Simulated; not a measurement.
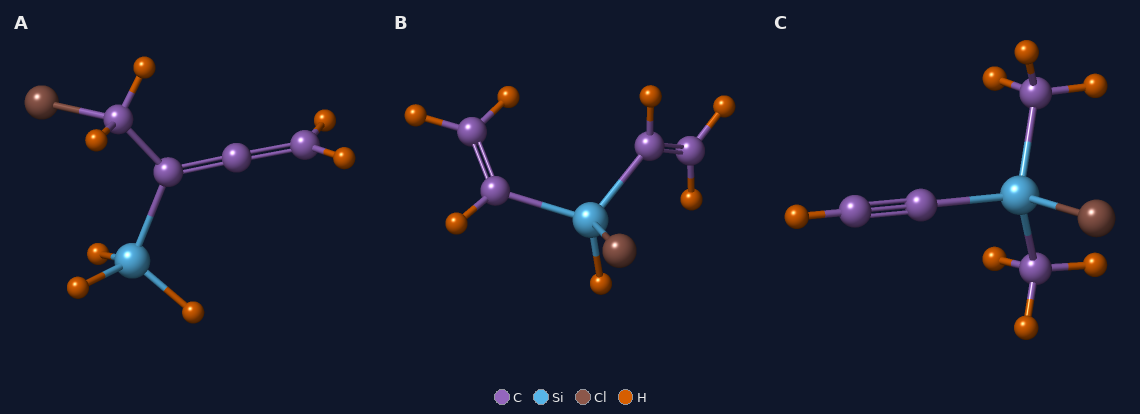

Simulated data, not a measurement (program: the program).

> Which panel belongs to which SMILES?
(1) C=C[SiH](Cl)C=C
(2) C=C=C([SiH3])CCl
(3) C#C[Si](C)(C)Cl

A is (2), B is (1), C is (3).

Run times: 3 timed runs behind this took 12 to 38 s of wall time each, on 2 threads of AMD EPYC 7R13, plus one NVIDIA H100 GPU for one of the runs. Shared hosts and GPUs; development build.
